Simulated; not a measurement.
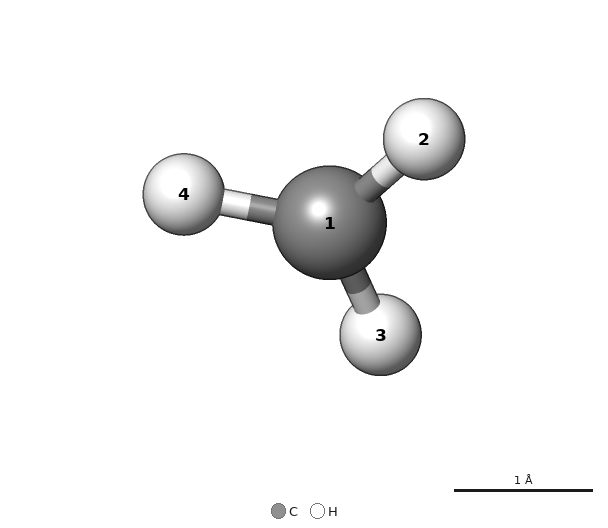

Atoms carry their numbers in the input. State: neutral, doublet. Computed geometry: PBE0-D4/def2-TZVP optimisation.

Give these bond angles: H2–C1–H3.

```csv
angle,degrees
H2–C1–H3,120.0
```

The PBE0-D4/def2-TZVP relaxation behind this (4 atoms in its input) took 0.85 s of wall time on 4 threads (processor not recorded). The program was a development build.
